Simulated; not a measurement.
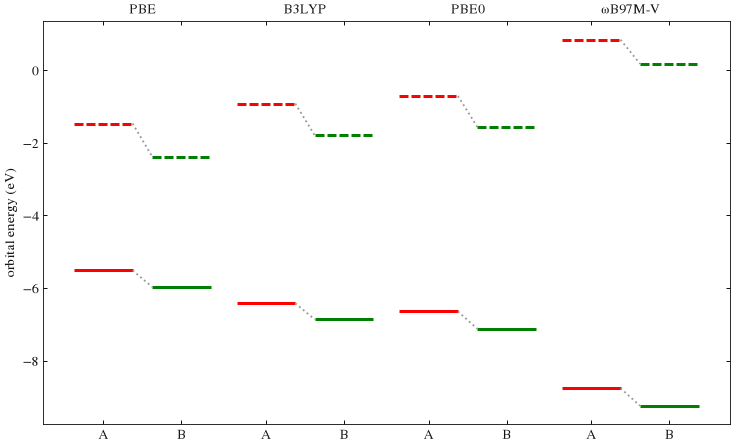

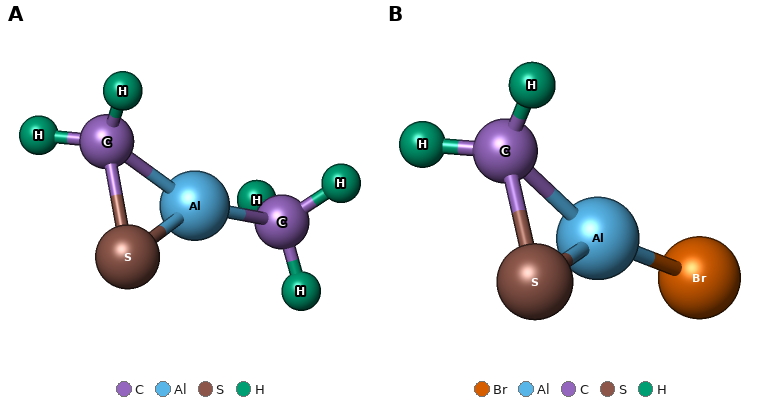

One change: A, C₂H₅AlS (SMILES [CH3][Al]1[CH2][S]1), becomes B, CH₂AlBrS (SMILES [Br][Al]1[CH2][S]1). CH₃ on Al is replaced by Br. HOMO (solid) and LUMO (dashed) computed in def2-TZVPP at PBE0-D4/def2-TZVP geometries, both minima by their frequencies, gas phase. Empty levels above zero depend strongly on the basis.

What does the change do to HOMO and LUMO?

PBE: the HOMO falls by 0.45 eV, the LUMO falls by 0.91 eV, and the separation goes from 4.05 to 3.59 eV. B3LYP: the HOMO falls by 0.45 eV, the LUMO falls by 0.88 eV, and the separation goes from 5.50 to 5.07 eV. PBE0: the HOMO falls by 0.48 eV, the LUMO falls by 0.86 eV, and the separation goes from 5.93 to 5.56 eV. ωB97M-V: the HOMO falls by 0.48 eV, the LUMO falls by 0.66 eV, and the separation goes from 9.60 to 9.42 eV.

Do the functionals agree on the effect?

They agree on the direction for both levels; the HOMO shift lies between −0.48 and −0.45 eV and the LUMO shift between −0.91 and −0.66 eV, while the separations themselves differ by up to 5.8 eV between functionals.
